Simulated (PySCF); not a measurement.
**C7H8O: runs on many settings**

Aim: see how C7H8O (`OC[C@@]12C=C[C@H]3[C@@H]1[C@H]32`) answers to the choice of functional, basis, grid and SCF options, and what happens with inputs that are wrong on purpose.

The runs use PySCF 2.14.0, with density-fitted response routines of our own; the level of theory stands in each step. All values are computed, except where a source is named. Atoms are numbered from 0 throughout.

## (1) Starting geometry

16 atoms, charge 0, multiplicity 1; geometry from: GFN2-xTB.

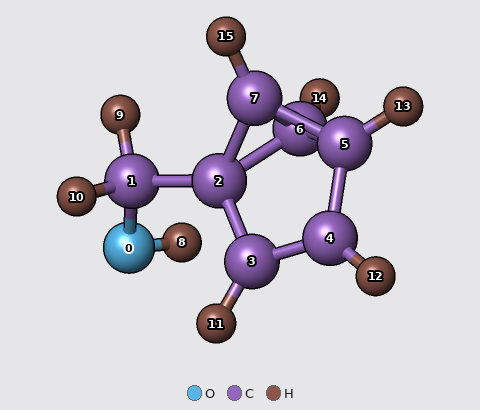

The starting geometry (oxygen blue, carbon purple, hydrogen brown), atoms numbered.

## (2) Shielding tensors: PBE0/pcSseg-1

Job settings and geometry (Å):

```
{"job": {"kind": "nmr", "xc": "PBE0", "basis": "pcSseg-1", "pop": false}, "charge": 0, "multiplicity": 1}
O      2.416131     0.899902    -0.655267
C      1.673552     0.546975     0.490106
C      0.247243     0.183665     0.167085
C     -0.670729     1.141485    -0.522756
C     -1.824785     0.496690    -0.660760
C     -1.607739    -0.846384    -0.054351
C     -0.152626    -1.231354    -0.233804
C     -0.586488    -0.720687     1.058748
H      2.307768     0.207838    -1.317316
H      2.155654    -0.290884     1.018347
H      1.703414     1.427248     1.138744
H     -0.384891     2.129563    -0.822536
H     -2.745223     0.821379    -1.103428
H     -2.384657    -1.594562    -0.018529
H      0.365765    -2.106462    -0.567959
H     -0.519987    -1.055466     2.072267
```

Level: GIAO PBE0/pcSseg-1 NMR shielding, non-relativistic, gas phase.

Started as:

```console
OMP_NUM_THREADS=1 python probes_run.py task.json out
```

This one command runs all jobs of the session in turn.

The log of the run:

```text
coarse grid: 13648 points
cycle   1  E = -346.0698896545  dE =  1.682e+00  |g| = 6.529e-01  |ddm| = 3.888e+00
cycle   2  E = -346.0130743397  dE =  5.682e-02  |g| = 8.778e-01  |ddm| = 1.503e+00
cycle   3  E = -346.1560537030  dE = -1.430e-01  |g| = 7.333e-02  |ddm| = 9.189e-01
cycle   4  E = -346.1569272584  dE = -8.736e-04  |g| = 3.460e-02  |ddm| = 1.067e-01
cycle   5  E = -346.1571947660  dE = -2.675e-04  |g| = 7.307e-03  |ddm| = 5.054e-02
cycle   6  E = -346.1572036370  dE = -8.871e-06  |g| = 3.577e-03  |ddm| = 1.096e-02
cycle   7  E = -346.1572065749  dE = -2.938e-06  |g| = 8.218e-04  |ddm| = 3.757e-03
final grid: 132640 points
cycle   8  E = -346.2159109341  dE = -4.219e-05  |g| = 9.950e-03  |ddm| = 4.991e-02
cycle   9  E = -346.2158939023  dE =  1.703e-05  |g| = 1.368e-02  |ddm| = 2.664e-02
cycle  10  E = -346.2159330950  dE = -3.919e-05  |g| = 1.134e-03  |ddm| = 1.492e-02
cycle  11  E = -346.2159333650  dE = -2.700e-07  |g| = 2.422e-04  |ddm| = 1.240e-03
cycle  12  E = -346.2159333732  dE = -8.200e-09  |g| = 1.424e-04  |ddm| = 4.280e-04
cycle  13  E = -346.2159333780  dE = -4.765e-09  |g| = 3.388e-05  |ddm| = 1.603e-04
cycle  14  E = -346.2159333782  dE = -2.466e-10  |g| = 1.052e-05  |ddm| = 4.287e-05
converged SCF energy = -346.2159333782

GIAO shielding tensors (ppm)
atom      isotropic    diamagn.    paramagn.     s11        s22        s33       span
  0 O      288.829     387.759     -98.931    239.469    287.429    339.587    100.118
  1 C      121.670     235.986    -114.316     95.180    113.947    155.881     60.701
  2 C      131.747     250.826    -119.079     97.437    105.987    191.818     94.380
  3 C       44.813     245.675    -200.862    -70.266     58.345    146.360    216.626
  4 C       43.455     251.455    -208.000    -71.671     56.753    145.283    216.953
  5 C      149.283     255.238    -105.956    122.963    124.119    200.766     77.803
  6 C      130.792     247.323    -116.531     14.036    179.810    198.530    184.495
  7 C      132.707     249.076    -116.369     22.625    178.326    197.171    174.546
  8 H       31.643      32.017      -0.374     22.639     30.875     41.416     18.777
  9 H       28.153      28.318      -0.165     22.598     29.787     32.072      9.474
 10 H       27.537      27.023       0.514     22.560     28.069     31.982      9.422
 11 H       25.323      30.670      -5.347     24.451     24.930     26.587      2.136
 12 H       25.427      31.020      -5.593     24.495     25.209     26.578      2.083
 13 H       30.041      32.586      -2.546     24.387     26.620     39.115     14.728
 14 H       27.781      32.591      -4.811     21.085     27.034     35.223     14.138
 15 H       27.861      32.950      -5.089     21.195     26.916     35.474     14.279
```

It took 24 s on 1 thread of Arm Neoverse V1, shared host; peak memory 0.86 GiB.

Shifts follow as δ = σ(reference) − σ, with reference shieldings (ppm) from runs at the same level and on the same kind of geometry: 1H TMS 31.72, 13C TMS 186.9, 17O H2O 336.1. The references are single molecules in the gas phase, so shifts against H2O, NH3, PH3, H3PO4 or CFCl3 are not on the usual liquid scales and can be off by tens of ppm. Atoms listed in one row are averaged.

```csv
atoms,environment,σ (ppm),δ (ppm),δ scaled to CDCl3
C4,alkene CH,43.5,143.5,138.1
C3,alkene CH,44.8,142.1,136.8
C1,sp3 CH2 bonded to O,121.7,65.3,61.8
C2,three-membered-ring carbon,131.7,55.2,51.9
"C6, C7",three-membered-ring carbon,131.7,55.2,51.9
C5,three-membered-ring carbon,149.3,37.6,34.8
H11,hydrogen on an alkene CH,25.32,6.39,6.13
H12,hydrogen on an alkene CH,25.43,6.29,6.04
"H14, H15",hydrogen on a three-membered-ring carbon,27.82,3.90,3.78
"H9, H10",hydrogen on an sp3 CH2 bonded to O,27.84,3.87,3.76
H13,hydrogen on a three-membered-ring carbon,30.04,1.68,1.69
H8,hydrogen on an alcohol oxygen,31.64,0.07,–
O0,alcohol oxygen,288.8,47.3,–
```

The scaled column applies a straight-line fit of computed shieldings to shifts measured in CDCl3 (root-mean-square error 0.16 ppm for H, 1.9 ppm for C).

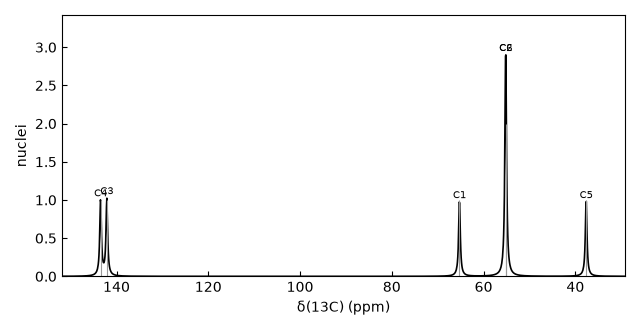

13C lines at the computed shifts, without couplings. Lines are broadened to a width of 0.42 ppm (Lorentzian).

Ring of atoms C2, C3, C4, C5, C6: NICS(0) -8.6, NICS(1) -7.2, NICS(1)zz -0.6 ppm (means of both faces; NICS(1) differs between them: -11.6 and -2.9).

Ring of atoms C2, C6, C7: NICS(0) -41.1, NICS(1) -11.1, NICS(1)zz -23.1 ppm (means of both faces; NICS(1) differs between them: -15.3 and -6.8).

The two faces differ (NICS(1)zz -20.6 and -25.6 ppm).

In rings of three or four atoms NICS is ruled by the nearby σ bonds, so it says little on aromaticity.

Ring of atoms C5, C6, C7: NICS(0) -41.4, NICS(1) -11.7, NICS(1)zz -24.7 ppm (means of both faces; NICS(1) differs between them: -15.8 and -7.7).

In rings of three or four atoms NICS is ruled by the nearby σ bonds, so it says little on aromaticity.

## (3) Excited states and response: PBE00/STO-3G

Same as in step 2 but for these lines:

```diff
@@ -1,2 +1,2 @@
-{"job": {"kind": "nmr", "xc": "PBE0", "basis": "pcSseg-1", "pop": false}, "charge": 0, "multiplicity": 1}
+{"job": {"kind": "uv", "xc": "PBE00", "basis": "STO-3G", "nstates": 25, "ntriplets": 0, "tda": true, "scf": {"diis": false, "max_cycle": 73}}, "charge": 0, "multiplicity": 1}
 O      2.416131     0.899902    -0.655267
```

Method: PBE00/STO-3G.

The log of the run:

```text
KeyError: "LibXCFunctional: name 'PBE00' not found."
```

Run time: 0.25 s. Hardware: 1 thread of Arm Neoverse V1, shared host.

Diagnosis: No functional is called PBE00: the name is misspelt. The remedy is to type the name correctly.

## (4) Spin-spin couplings: KT3/6-31G-J

Same as in step 3 but for these lines:

```diff
@@ -1,2 +1,2 @@
-{"job": {"kind": "uv", "xc": "PBE00", "basis": "STO-3G", "nstates": 25, "ntriplets": 0, "tda": true, "scf": {"diis": false, "max_cycle": 73}}, "charge": 0, "multiplicity": 1}
+{"job": {"kind": "j", "xc": "KT3", "basis": "6-31G-J", "scf": {"max_cycle": 53}}, "charge": 0, "multiplicity": 1}
 O      2.416131     0.899902    -0.655267
```

With the program's defaults for keys left out, this is: KT3/6-31G-J indirect spin-spin coupling, non-relativistic, gas phase.

The log of the run:

```text
final grid: 132640 points
cycle   1  E = -351.9763356249  dE =  1.437e+00  |g| = 8.175e-01  |ddm| = 4.487e+00
cycle   2  E = -351.6928526704  dE =  2.835e-01  |g| = 1.432e+00  |ddm| = 3.039e+00
cycle   3  E = -352.1135375197  dE = -4.207e-01  |g| = 1.609e-01  |ddm| = 2.242e+00
cycle   4  E = -352.1195745981  dE = -6.037e-03  |g| = 5.068e-02  |ddm| = 3.489e-01
cycle   5  E = -352.1202075221  dE = -6.329e-04  |g| = 1.409e-02  |ddm| = 1.206e-01
cycle   6  E = -352.1202439850  dE = -3.646e-05  |g| = 7.303e-03  |ddm| = 2.609e-02
cycle   7  E = -352.1202564372  dE = -1.245e-05  |g| = 3.196e-03  |ddm| = 1.330e-02
cycle   8  E = -352.1202592010  dE = -2.764e-06  |g| = 5.503e-04  |ddm| = 4.487e-03
cycle   9  E = -352.1202592662  dE = -6.513e-08  |g| = 2.894e-04  |ddm| = 1.317e-03
cycle  10  E = -352.1202592879  dE = -2.175e-08  |g| = 4.151e-05  |ddm| = 4.277e-04
cycle  11  E = -352.1202592884  dE = -4.677e-10  |g| = 1.633e-05  |ddm| = 1.373e-04
converged SCF energy = -352.1202592884

Indirect spin-spin couplings (Hz)
  i      j    bonds     total        FC       PSO       DSO        SD
  0 O    1 C    1     33.770    34.555    -0.657    -0.128         -
  0 O    2 C    2      0.261    -0.135     0.419    -0.024         -
  0 O    3 C    3     -0.050    -0.099     0.062    -0.013         -
  0 O    6 C    3     -0.518    -0.510    -0.010     0.002         -
  0 O    7 C    3      0.794     0.597     0.161     0.037         -
  0 O    8 H    1    -47.927   -37.124   -10.212    -0.590         -
  0 O    9 H    2     -3.774    -3.427    -0.472     0.125         -
  0 O   10 H    2    -21.414   -20.688    -0.795     0.068         -
  0 O   15 H    4      0.166     0.027    -0.017     0.156         -
  1 C    2 C    1     38.017    38.565    -0.870     0.322         -
  1 C    3 C    2      2.738     2.758    -0.052     0.031         -
  1 C    4 C    3      3.039     3.033     0.077    -0.071         -
  1 C    5 C    3      6.307     6.350     0.032    -0.075         -
  1 C    6 C    2     -0.751    -0.707    -0.070     0.026         -
  1 C    7 C    2      1.541     1.572    -0.058     0.027         -
  1 C    8 H    2     -4.428    -4.240     0.234    -0.423         -
  1 C    9 H    1    150.977   149.499     0.341     1.136         -
  1 C   10 H    1    167.611   166.263     0.233     1.115         -
  1 C   11 H    3      1.003     0.949    -0.015     0.068         -
  1 C   12 H    4      0.365     0.548     0.157    -0.340         -
  1 C   13 H    4      3.440     3.634     0.182    -0.376         -
  1 C   14 H    3      1.074     1.112     0.002    -0.040         -
  1 C   15 H    3      0.614     0.563     0.071    -0.020         -
  2 C    3 C    1     45.129    46.406    -1.604     0.326         -
  2 C    4 C    2      5.455     5.520    -0.115     0.050         -
  2 C    5 C    2      7.113     7.039    -0.014     0.087         -
  2 C    6 C    1     14.825    15.227    -0.714     0.313         -
  2 C    7 C    1     15.536    15.998    -0.774     0.311         -
  2 C    8 H    3      1.938     1.718    -0.073     0.293         -
  2 C    9 H    2     -2.371    -2.391    -0.120     0.139         -
  2 C   10 H    2     -3.062    -3.165    -0.034     0.136         -
  2 C   11 H    2     13.071    13.292    -0.129    -0.092         -
  2 C   12 H    3     13.110    13.479     0.101    -0.469         -
  2 C   13 H    3     14.231    14.553     0.217    -0.539         -
  2 C   14 H    2      2.669     2.862     0.091    -0.284         -
  2 C   15 H    2      2.515     2.724     0.079    -0.289         -
  3 C    4 C    1     75.944    83.868    -8.169     0.244         -
  3 C    5 C    2      3.940     4.021    -0.112     0.031         -
  3 C    6 C    2      2.978     2.921     0.037     0.020         -
  3 C    7 C    2      2.426     2.372     0.036     0.018         -
  3 C    9 H    3      7.325     7.529     0.166    -0.370         -
  3 C   10 H    3      1.533     1.489    -0.051     0.095         -
  3 C   11 H    1    198.362   197.125     0.164     1.073         -
  3 C   12 H    2      4.332     6.026    -1.197    -0.498         -
  3 C   13 H    3      7.302     7.818     0.037    -0.552         -
  3 C   14 H    3     -1.082    -0.868     0.196    -0.410         -
  3 C   15 H    3     -0.987    -0.763     0.187    -0.411         -
  4 C    5 C    1     44.570    45.760    -1.465     0.275         -
  4 C    6 C    2      0.913     0.862     0.038     0.013         -
  4 C    7 C    2      1.038     1.011     0.016     0.011         -
  4 C    9 H    4      0.215     0.458     0.122    -0.364         -
  4 C   10 H    4     -0.681    -0.531     0.106    -0.257         -
  4 C   11 H    2      4.683     6.336    -1.157    -0.497         -
  4 C   12 H    1    194.941   193.686     0.265     0.990         -
  4 C   13 H    2      4.259     4.633    -0.146    -0.228         -
  4 C   14 H    3     -0.803    -0.568     0.183    -0.418         -
  4 C   15 H    3     -0.870    -0.631     0.183    -0.422         -
  5 C    6 C    1     16.417    16.834    -0.689     0.272         -
  5 C    7 C    1     16.502    16.904    -0.673     0.270         -
  5 C    9 H    4     -0.849    -0.697     0.147    -0.299         -
  5 C   10 H    4     -0.215    -0.053     0.158    -0.320         -
  5 C   11 H    3     14.350    14.728     0.141    -0.519         -
  5 C   12 H    2     14.265    14.566    -0.064    -0.237         -
  5 C   13 H    1    186.225   184.466     0.625     1.134         -
  5 C   14 H    2      2.137     2.381     0.134    -0.378         -
  5 C   15 H    2      2.170     2.420     0.136    -0.387         -
  6 C    7 C    1    -19.471   -18.396    -1.343     0.268         -
  6 C    8 H    4      0.328     0.050    -0.077     0.355         -
  6 C    9 H    3      2.802     2.626    -0.000     0.176         -
  6 C   10 H    3     10.407    10.638     0.147    -0.378         -
  6 C   11 H    3      0.469     0.622     0.273    -0.426         -
  6 C   12 H    3      0.812     0.988     0.260    -0.436         -
  6 C   13 H    2     -0.980    -0.864     0.102    -0.217         -
  6 C   14 H    1    223.151   221.913     0.078     1.161         -
  6 C   15 H    2     -4.546    -4.214     0.132    -0.463         -
  7 C    8 H    4     -0.972    -0.858     0.090    -0.203         -
  7 C    9 H    3      1.136     0.959    -0.012     0.189         -
  7 C   10 H    3      0.584     0.571     0.060    -0.048         -
  7 C   11 H    3      0.803     0.964     0.270    -0.431         -
  7 C   12 H    3      1.168     1.357     0.252    -0.441         -
  7 C   13 H    2     -0.972    -0.857     0.106    -0.220         -
  7 C   14 H    2     -4.380    -4.070     0.145    -0.455         -
  7 C   15 H    1    227.313   226.124     0.045     1.143         -
  8 H    9 H    3     -0.949    -0.162     0.256    -1.044         -
  8 H   10 H    3     20.737    23.726     1.315    -4.304         -
  8 H   11 H    5     -0.208     0.025    -0.008    -0.225         -
  8 H   12 H    6     -0.446     0.002     0.296    -0.743         -
  8 H   13 H    6     -0.376     0.051     0.389    -0.816         -
  8 H   14 H    5      0.815    -0.072    -0.503     1.390         -
  8 H   15 H    5     -0.540     0.079     0.473    -1.092         -
  9 H   10 H    2    -18.429   -17.506     0.793    -1.715         -
  9 H   11 H    4     -1.693    -0.771     0.673    -1.595         -
  9 H   12 H    5      0.829     1.674     0.615    -1.460         -
  9 H   13 H    5     -1.030    -0.386     0.568    -1.211         -
  9 H   15 H    4      0.323    -0.027    -0.295     0.646         -
 10 H   11 H    4      0.153    -0.213    -0.263     0.629         -
 10 H   12 H    5     -0.574     0.092     0.446    -1.112         -
 10 H   13 H    5     -0.628     0.159     0.632    -1.420         -
 10 H   14 H    4     -1.595    -0.645     0.658    -1.608         -
 11 H   12 H    3      7.552     8.566     0.161    -1.176         -
 11 H   13 H    4      1.123     2.490     0.769    -2.135         -
 11 H   14 H    4     -1.277    -0.257     0.723    -1.744         -
 11 H   15 H    4     -1.277    -0.264     0.720    -1.733         -
 12 H   13 H    3      1.906     2.270     0.213    -0.578         -
 12 H   14 H    4     -1.386    -0.374     0.697    -1.710         -
 12 H   15 H    4     -1.315    -0.291     0.701    -1.725         -
 13 H   14 H    3      1.284     1.922     0.358    -0.995         -
 13 H   15 H    3      1.284     1.937     0.370    -1.023         -
 14 H   15 H    3     10.719    11.675     0.540    -1.497         -
```

It took 23 s on 1 thread of Arm Neoverse V1, shared host; peak memory 0.65 GiB.

The cap on cycles was not reached: the SCF converged in 11 cycles.

A choice of the couplings up to four bonds, sorted by the number of bonds, with means over like pairs; isotopes 13C, 1H, 17O:

```csv
pair,bonds,J (Hz),Fermi contact (Hz),dihedral (°)
C6–H14,1,225.2,224.0,–
C3–H11,1,198.4,197.1,–
C4–H12,1,194.9,193.7,–
C5–H13,1,186.2,184.5,–
C1–H9,1,159.3,157.9,–
C3–C4,1,75.9,83.9,–
O0–H8,1,-47.9,-37.1,–
C2–C3,1,45.1,46.4,–
C4–C5,1,44.6,45.8,–
H9–H10,2,-18.4,-17.5,–
C5–H12,2,14.3,14.6,–
C2–H11,2,13.1,13.3,–
O0–H9,2,-12.6,-12.1,–
C2–C5,2,7.1,7.0,–
C2–C4,2,5.5,5.5,–
C4–H11,2,4.7,6.3,–
C6–H15,2,-4.5,-4.1,–
C1–H8,2,-4.4,-4.2,–
C5–H11,3,14.3,14.7,180
C2–H13,3,14.2,14.6,–
C2–H12,3,13.1,13.5,-180
H14–H15,3,10.7,11.7,0
H8–H9,3,9.9,11.8,–
H11–H12,3,7.6,8.6,0
C3–H13,3,7.3,7.8,180
C1–C5,3,6.3,6.3,–
C6–H10,3,5.8,5.8,–
C1–H13,4,3.4,3.6,–
H12–H14,4,-1.4,-0.3,–
H11–H14,4,-1.3,-0.3,–
H11–H13,4,1.1,2.5,–
```

The spin-dipole term was not solved, so all couplings lack that part.

The response was solved for the nuclei of C, H alone, so couplings that need other nuclei can be missing.

Quadrupole couplings from the field gradients of the same density:

```csv
atom,isotope,eQq/h (MHz),η
O0,17O,12.9,0.83
```

Joined with the shifts from before (PBE0/pcSseg-1, unscaled), the couplings predict the line list below for 400 MHz.

1H NMR δ 6.39 (dq, J = 7.6, 1.2 Hz, 1H), 6.29 (dq, J = 7.6, 1.5 Hz, 1H), 3.90 (q, J = 1.3 Hz, 2H), 3.87 (s, 2H), 1.68 (quint, J = 1.4 Hz, 1H), 0.07 (br s, 1H). The letters are first-order; like nuclei with unlike couplings give more lines.

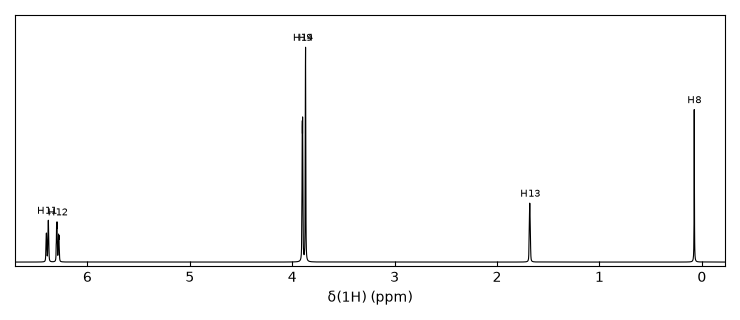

Simulated proton spectrum at 400 MHz, by exact diagonalisation of each spin system; lines 1.2 Hz wide, exchangeable protons uncoupled.

## (5) Nuclear shieldings: X3LYP/pcSseg-1

Same as in step 4 but for these lines:

```diff
@@ -1,2 +1,2 @@
-{"job": {"kind": "j", "xc": "KT3", "basis": "6-31G-J", "scf": {"max_cycle": 53}}, "charge": 0, "multiplicity": 1}
+{"job": {"kind": "nmr", "xc": "X3LYP", "basis": "pcSseg-1", "pop": true, "scf": {"guess": "atom"}}, "charge": 0, "multiplicity": 1}
 O      2.416131     0.899902    -0.655267
```

With the program's defaults for keys left out, this is: GIAO X3LYP/pcSseg-1 NMR shielding, non-relativistic, gas phase.

The log of the run:

```text
final grid: 132640 points
cycle   1  E = -345.9777002898  dE =  3.200e+00  |g| = 1.396e+00  |ddm| = 4.338e+00
cycle   2  E = -345.6139855155  dE =  3.637e-01  |g| = 1.887e+00  |ddm| = 3.679e+00
cycle   3  E = -346.4480407694  dE = -8.341e-01  |g| = 1.420e-01  |ddm| = 2.586e+00
cycle   4  E = -346.4507990347  dE = -2.758e-03  |g| = 8.188e-02  |ddm| = 2.083e-01
cycle   5  E = -346.4521825983  dE = -1.384e-03  |g| = 2.560e-02  |ddm| = 7.787e-02
cycle   6  E = -346.4523193410  dE = -1.367e-04  |g| = 1.021e-02  |ddm| = 3.258e-02
cycle   7  E = -346.4523453566  dE = -2.602e-05  |g| = 9.026e-04  |ddm| = 1.092e-02
cycle   8  E = -346.4523454970  dE = -1.404e-07  |g| = 4.985e-04  |ddm| = 1.544e-03
cycle   9  E = -346.4523455549  dE = -5.790e-08  |g| = 8.545e-05  |ddm| = 5.419e-04
cycle  10  E = -346.4523455565  dE = -1.592e-09  |g| = 2.662e-05  |ddm| = 1.532e-04
cycle  11  E = -346.4523455566  dE = -1.271e-10  |g| = 1.035e-05  |ddm| = 3.148e-05
converged SCF energy = -346.4523455566

GIAO shielding tensors (ppm)
atom      isotropic    diamagn.    paramagn.     s11        s22        s33       span
  0 O      282.594     388.228    -105.634    232.111    282.346    333.326    101.215
  1 C      114.928     236.523    -121.595     88.181    106.845    149.758     61.577
  2 C      125.715     250.955    -125.240     90.205    100.205    186.737     96.532
  3 C       39.747     246.037    -206.290    -76.299     53.704    141.836    218.135
  4 C       38.200     251.102    -212.902    -78.028     51.891    140.738    218.766
  5 C      144.419     254.636    -110.217    117.735    118.692    196.828     79.093
  6 C      125.792     247.899    -122.107      6.502    176.247    194.627    188.124
  7 C      127.871     249.539    -121.668     15.582    174.709    193.323    177.742
  8 H       31.775      32.337      -0.562     22.996     31.131     41.199     18.203
  9 H       28.207      28.605      -0.398     22.754     29.957     31.911      9.157
 10 H       27.605      27.272       0.333     22.712     28.274     31.828      9.116
 11 H       25.521      31.102      -5.581     24.641     25.110     26.812      2.171
 12 H       25.617      31.113      -5.496     24.749     25.489     26.613      1.864
 13 H       30.185      32.318      -2.133     24.694     26.954     38.906     14.212
 14 H       27.917      32.846      -4.928     21.303     27.315     35.135     13.832
 15 H       28.005      33.103      -5.097     21.418     27.218     35.380     13.962
```

Run time: 28 s. Hardware: 1 thread of Arm Neoverse V1, shared host; peak memory 0.89 GiB.

This run: δ C4 144.0, C3 142.4, C1 67.2, C2 56.5, H11 6.29, H12 6.19 ppm.

[end of part 1 of 2]
